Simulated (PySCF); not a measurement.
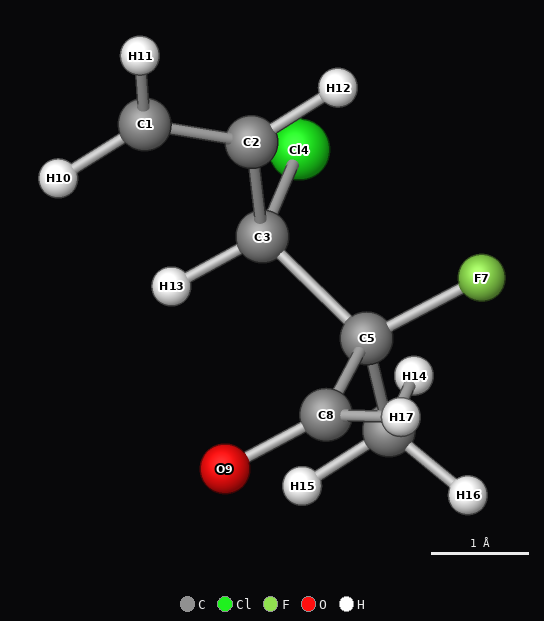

Figure 1. The structure as given in the input (ball-and-stick view, seen at a tilt; atoms are numbered from 1 in the order of the input).

Spin–spin coupling calculation, with input and output: C$_{6}$H$_{8}$ClFO

The run: spin–spin coupling calculation of C$_{6}$H$_{8}$ClFO. Method and program: PBE/cc-pVDZ indirect spin-spin coupling, non-relativistic, IEF-PCM water (PySCF 2.14.0).

The geometry comes from this level: GFN2-xTB. It belongs to a series of runs on one base structure; here: solvent water; PBE/cc-pVDZ; aux def2-qzvpp-jkfit. Figures and captions count atoms from 1; the log counts them from 0 in places.

The input
```
{"job": {"kind": "j", "xc": "PBE", "basis": "cc-pVDZ", "solvent": "water", "scf": {"aux": "def2-qzvpp-jkfit"}}, "charge": 0, "multiplicity": 1}
C      2.210184     1.515191    -0.139003
C      1.119744     1.211433     0.539443
C      0.559260    -0.170551     0.614315
Cl     0.580796    -0.698156     2.332471
C     -0.871946    -0.231835     0.051559
C     -1.528073    -1.600694     0.212176
F     -1.659449     0.714753     0.684173
C     -0.818654     0.133089    -1.424747
O     -0.122507    -0.412870    -2.228680
H      2.762947     0.771807    -0.689172
H      2.588308     2.521666    -0.174450
H      0.568044     1.959747     1.091168
H      1.174534    -0.881695     0.058062
H     -1.529648    -1.882430     1.262043
H     -0.978378    -2.339263    -0.363887
H     -2.554702    -1.552214    -0.143928
H     -1.507456     0.954052    -1.691455
```

The first line tells a small driver script what to run in PySCF; the rest is the geometry in Å.

Hardware: 1 CPU thread, shared host.

Launched with:
```bash
OMP_NUM_THREADS=1 python <driver script> task.json out
```

Log
```
final grid: 144784 points
cycle   1  E = -867.8476705342  dE =  1.068e+00  |g| = 9.754e-01  |ddm| = 7.963e+00
cycle   2  E = -866.9637462637  dE =  8.839e-01  |g| = 2.272e+00  |ddm| = 4.153e+00
cycle   3  E = -868.0078657780  dE = -1.044e+00  |g| = 3.581e-01  |ddm| = 3.033e+00
cycle   4  E = -868.0371267951  dE = -2.926e-02  |g| = 9.532e-02  |ddm| = 6.677e-01
cycle   5  E = -868.0386101844  dE = -1.483e-03  |g| = 4.319e-02  |ddm| = 1.767e-01
cycle   6  E = -868.0389656283  dE = -3.554e-04  |g| = 1.134e-02  |ddm| = 7.420e-02
cycle   7  E = -868.0389919284  dE = -2.630e-05  |g| = 3.562e-03  |ddm| = 2.117e-02
cycle   8  E = -868.0389947576  dE = -2.829e-06  |g| = 1.352e-03  |ddm| = 6.782e-03
cycle   9  E = -868.0389951918  dE = -4.342e-07  |g| = 4.216e-04  |ddm| = 2.251e-03
cycle  10  E = -868.0389952299  dE = -3.810e-08  |g| = 1.056e-04  |ddm| = 6.540e-04
cycle  11  E = -868.0389952311  dE = -1.190e-09  |g| = 8.339e-05  |ddm| = 2.810e-04
cycle  12  E = -868.0389952326  dE = -1.588e-09  |g| = 9.199e-06  |ddm| = 1.226e-04
cycle  13  E = -868.0389952326  dE = -3.865e-12  |g| = 7.802e-06  |ddm| = 2.660e-05
converged SCF energy = -868.0389952326

Indirect spin-spin couplings (Hz)
  i      j    bonds     total        FC       PSO       DSO        SD
  0 C    6 F    4      0.555     0.310     0.290    -0.170     0.125
  0 C    9 H    1    149.674   148.988    -0.037     0.724         -
  0 C   10 H    1    152.982   152.326    -0.006     0.663         -
  0 C   11 H    2      0.242     1.885    -1.200    -0.443         -
  0 C   12 H    3      4.197     4.329    -0.300     0.167         -
  0 C   15 H    5      0.235     0.325     0.181    -0.271         -
  1 C    6 F    3      4.701     5.468    -0.946     0.233    -0.055
  1 C    9 H    2     -1.032     0.779    -1.418    -0.393         -
  1 C   10 H    2      0.879     2.637    -1.329    -0.429         -
  1 C   11 H    1    153.346   152.398    -0.184     1.132         -
  1 C   12 H    2     -0.945    -0.735    -0.298     0.089         -
  1 C   13 H    4     -0.308    -0.214     0.117    -0.212         -
  1 C   15 H    4      0.801     0.888     0.207    -0.293         -
  2 C    6 F    2     16.710    17.351    -1.898     0.249     1.008
  2 C    9 H    3      5.529     5.443    -0.129     0.216         -
  2 C   10 H    3     10.431    10.560     0.216    -0.345         -
  2 C   11 H    2      2.446     2.568    -0.212     0.090         -
  2 C   12 H    1    154.813   153.921    -0.557     1.449         -
  2 C   13 H    3      3.252     3.126    -0.097     0.224         -
  2 C   14 H    3      0.421     0.337    -0.139     0.223         -
  2 C   15 H    3      6.465     6.543     0.231    -0.308         -
  2 C   16 H    3      1.786     1.766     0.200    -0.180         -
  4 C    6 F    1   -227.872  -262.780    17.311     1.278    16.319
  4 C    9 H    4     -0.641    -0.665     0.049    -0.025         -
  4 C   10 H    4     -0.402    -0.347     0.141    -0.196         -
  4 C   11 H    3      1.164     1.096    -0.116     0.184         -
  4 C   12 H    2      3.827     3.620    -0.175     0.382         -
  4 C   13 H    2     -2.779    -2.840    -0.173     0.234         -
  4 C   14 H    2      3.418     3.268    -0.076     0.226         -
  4 C   15 H    2     -2.065    -2.044    -0.200     0.179         -
  4 C   16 H    2     17.886    18.024    -0.278     0.140         -
  5 C    6 F    2     19.156    20.027    -1.564     0.084     0.608
  5 C   12 H    3      0.860     0.727    -0.040     0.172         -
  5 C   13 H    1    137.297   135.794     0.565     0.938         -
  5 C   14 H    1    133.398   131.876     0.630     0.892         -
  5 C   15 H    1    133.428   131.892     0.665     0.872         -
  5 C   16 H    3     -0.377    -0.322     0.145    -0.200         -
  6 F    7 C    2     35.373    36.367    -1.470     0.255     0.220
  6 F    8 O    3      1.479     1.978     0.528     0.204    -1.232
  6 F    9 H    5      0.345     0.542     0.819    -0.893    -0.123
  6 F   11 H    4      1.662     1.074    -0.958     1.566    -0.020
  6 F   12 H    3     15.801    17.157     0.500    -1.625    -0.231
  6 F   13 H    3      3.342     2.295     1.161     0.216    -0.330
  6 F   14 H    3     35.668    37.264     0.380    -1.746    -0.230
  6 F   15 H    3      7.435     6.615     0.911     0.354    -0.445
  6 F   16 H    3      2.346     2.371    -0.488     1.023    -0.559
  7 C   12 H    3      0.293     0.290    -0.237     0.240         -
  7 C   13 H    3      4.925     4.981     0.262    -0.318         -
  7 C   14 H    3      0.617     0.579    -0.155     0.192         -
  7 C   15 H    3      1.976     1.804    -0.060     0.232         -
  7 C   16 H    1    167.868   168.056    -1.460     1.272         -
  8 O    9 H    6     -0.304    -0.087    -0.109    -0.108         -
  8 O   12 H    4     -0.209    -0.243     0.237    -0.203         -
  8 O   13 H    4     -0.471    -0.525    -0.128     0.182         -
  8 O   14 H    4     -0.272    -0.208     0.063    -0.127         -
  8 O   16 H    2     -0.433    -3.794     3.012     0.348         -
  9 H   10 H    2     -0.415     0.353     2.567    -3.335         -
  9 H   11 H    3     10.066    11.468     1.586    -2.989         -
  9 H   12 H    4      0.527    -0.318    -1.393     2.238         -
  9 H   13 H    6     -0.241     0.007     0.508    -0.756         -
  9 H   15 H    6     -0.319    -0.059     0.634    -0.895         -
  9 H   16 H    6     -0.169    -0.000     0.445    -0.614         -
 10 H   11 H    3      6.225     6.489     0.121    -0.386         -
 10 H   12 H    4     -0.739    -0.301     0.928    -1.365         -
 10 H   13 H    6     -0.319     0.042     0.676    -1.036         -
 10 H   14 H    6     -0.282     0.006     0.618    -0.906         -
 10 H   15 H    6     -0.259     0.056     0.695    -1.011         -
 11 H   12 H    3      6.007     6.810     1.578    -2.381         -
 11 H   13 H    5     -0.267     0.011     0.503    -0.781         -
 11 H   14 H    5     -0.362     0.019     0.888    -1.269         -
 11 H   15 H    5     -0.327    -0.012     0.787    -1.103         -
 11 H   16 H    5      0.329     0.192    -0.001     0.138         -
 12 H   14 H    4      0.978     0.221    -1.121     1.878         -
 12 H   15 H    4     -0.321    -0.027     0.993    -1.287         -
 12 H   16 H    4     -0.574    -0.161     1.027    -1.440         -
 13 H   14 H    2     -9.718    -9.561     1.811    -1.968         -
 13 H   15 H    2     -9.527    -9.367     1.830    -1.989         -
 14 H   15 H    2    -10.237    -9.958     1.866    -2.145         -
 14 H   16 H    4     -0.169     0.224     0.935    -1.327         -
```

Results in brief

```json
{"quantity": "outcome", "value": "converged"}
{"quantity": "total energy", "value": "−868.038995 hartree"}
{"quantity": "HOMO", "value": "−5.93 eV"}
{"quantity": "LUMO", "value": "−2.21 eV"}
{"quantity": "dipole moment", "value": "0.96 D"}
{"quantity": "wall time", "value": "28 s"}
{"quantity": "peak memory", "value": "0.85 GiB"}
```

Remarks

Settings chosen away from the usual ones: solvent water; PBE/cc-pVDZ; aux def2-qzvpp-jkfit.

Hardware: one thread of Arm Neoverse V1. The machine was shared with other jobs.
